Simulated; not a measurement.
Consider CH$_{5}$GeNSSi.

| atom | x (Å) | y (Å) | z (Å) |
| --- | --- | --- | --- |
| Si | -1.9252 | 0.2928 | -0.3459 |
| S | -0.6449 | -1.3277 | -0.6247 |
| Ge | 1.1240 | -0.0340 | -0.4358 |
| C | 2.0686 | -0.5407 | 1.0529 |
| N | 1.3730 | 0.6842 | 1.1490 |
| H | -1.7300 | 1.3551 | -1.4081 |
| H | -1.7236 | 0.9455 | 0.9677 |
| H | -3.3252 | -0.1156 | -0.4544 |
| H | 2.2789 | 0.0147 | -1.4525 |
| H | 2.5875 | -1.3255 | 1.5548 |

These are results of SCF PBE0, Gaussian basis, not measurements.

What will maps of the electron density and electron localisation function show?

Si–S (2.08 Å): ρ is about 0.88 e/Å³ halfway; the ELF peaks at about 0.90 between the atoms (a covalent bond).
Ge–S (2.20 Å): ρ is about 0.72 e/Å³ halfway; the ELF peaks at about 0.85 in the valence shell of S, 0.9 Å from its nucleus, and is about 0.75 at the midpoint.

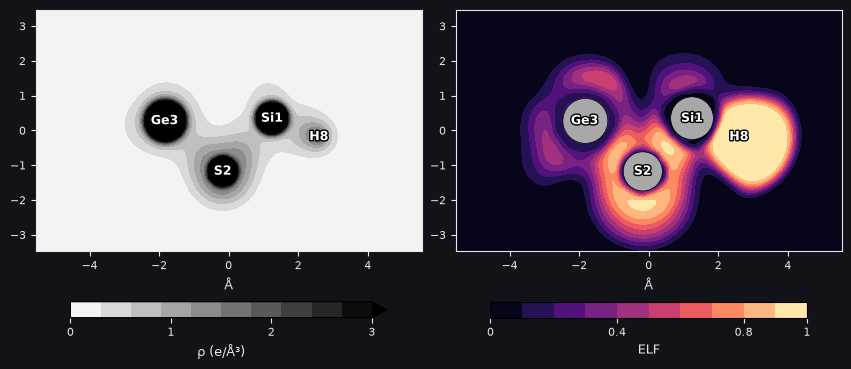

Computed electron density and electron localisation function on the plane of atoms Si1, S2 and Ge3, in this order. Grey discs cover the atomic cores in the ELF map. 

Run time: the run behind this (10 atoms in its input) took 12 s of wall time on one thread of Arm Neoverse V1. The host was shared, and the program was a development build.
